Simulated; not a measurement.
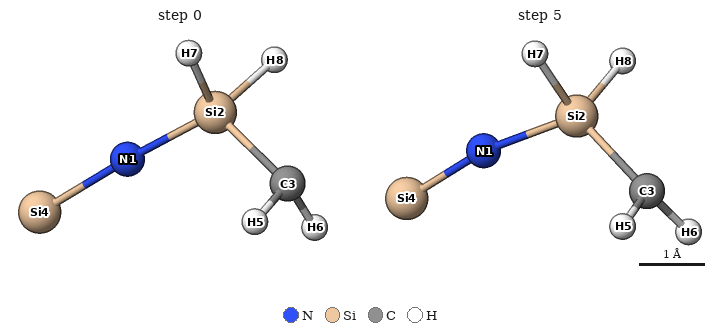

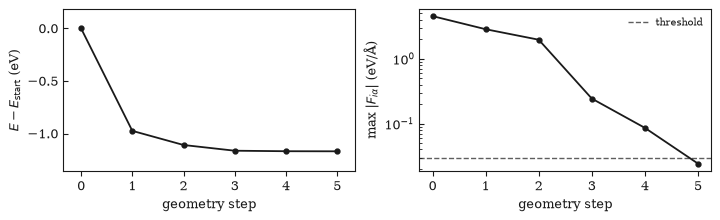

First and last geometry of a relaxation of CH4NSi2 (charge −1), with the history of the run. The picture is a ball-and-stick view, seen at a tilt.



Computed with RKS PBE-D4/def2-SVPD.

The input:
```yaml
crystal:
  periodic: [false, false, false]
  atoms:
    - {symbol: N, position_ang: [1.421051, -0.710394, -0.324792]}
    - {symbol: Si, position_ang: [-0.122834, -0.364042, 0.493807]}
    - {symbol: C, position_ang: [-1.119921, 0.944283, -0.171348]}
    - {symbol: Si, position_ang: [2.978973, -1.001368, -1.219563]}
    - {symbol: H, position_ang: [-0.588636, 1.861504, -0.164804]}
    - {symbol: H, position_ang: [-1.355998, 0.756531, -1.187525]}
    - {symbol: H, position_ang: [0.026228, 0.044857, 1.936096]}
    - {symbol: H, position_ang: [-1.079853, -1.527261, 0.510688]}
basis:
  gaussian: {orbitals: def2-SVPD}
total_charge: -1
hamiltonian: {xc: pbe, dispersion: d4}
relax: {f_tol: 0.03, max_steps: 250}
```

Command:
```bash
dft run in.yaml --threads 2 --pin off --events-out ev --progress --plain --max-ram 4352MiB
```

### What do the curves and the structures tell?

It converged. The atom that moves furthest after the best rigid fit is Si4 (0.25 Å). Largest moves by element: Si 0.25 Å, H 0.25 Å, N 0.15 Å, C 0.12 Å. Near-neighbour distances that change, for instance: N1–Si4 1.820 → 1.601 Å, C3–H5 1.060 → 1.108 Å, N1–Si2 1.781 → 1.814 Å, Si2–H7 1.507 → 1.526 Å. Among the angles between lasting bonds that change: N1–Si2–H7 114.0° → 100.6°, C3–Si2–H7 102.4° → 112.8°, C3–Si2–H8 102.5° → 112.8°. After 5 geometry steps the energy has fallen by 1.169 eV. Largest force component: 4.6 eV/Å at the start, 0.024 eV/Å at the end. The run took 16 s on 2 threads of Arm Neoverse V2, on a shared host.
